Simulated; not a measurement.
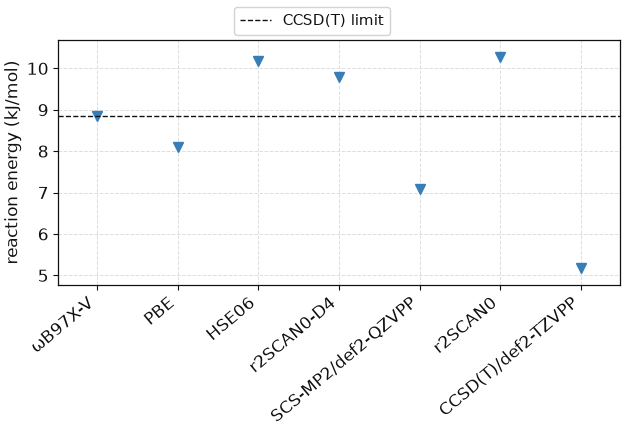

Electronic reaction energy of Si₂H₆Se ([SiH3][SiH2][SeH]) + C₃H₉BO (CCB(C)O) → C₂H₁₀Si₂ (CC[SiH2][SiH3]) + CH₅BOSe (CB(O)[SeH]) (SMILES in brackets) at several levels (functionals in def2-TZVPP unless a basis is named), isolated molecules at PBE0-D4 triple-zeta geometries, minima by their frequencies, no zero-point or thermal terms. The line is frozen-core CCSD(T) at the basis limit (MP2 extrapolated from triple and quadruple zeta, plus CCSD(T) less MP2 in a smaller set). No dispersion term is added to PBE, HSE06 and r2SCAN0. The distance of SCS-MP2/def2-QZVPP and CCSD(T)/def2-TZVPP to the limit includes basis error.

What range do the values span, the line included?

From 5.2 kJ/mol (CCSD(T)/def2-TZVPP) to 10.3 kJ/mol (r2SCAN0).

What do zero-point energy and temperature add?

Zero-point change −0.1 kJ/mol; at 298.15 K and 1 bar the CCSD(T) limit plus thermal terms gives an enthalpy of reaction of 8.4 and a free energy of 8.7 kJ/mol (harmonic PBE0-D4 modes, ideal gas).

Caveats: no scalar relativity up to krypton; outer-core shells are correlated without core-valence functions, which makes the correlated values less sure; one conformer of each flexible molecule.
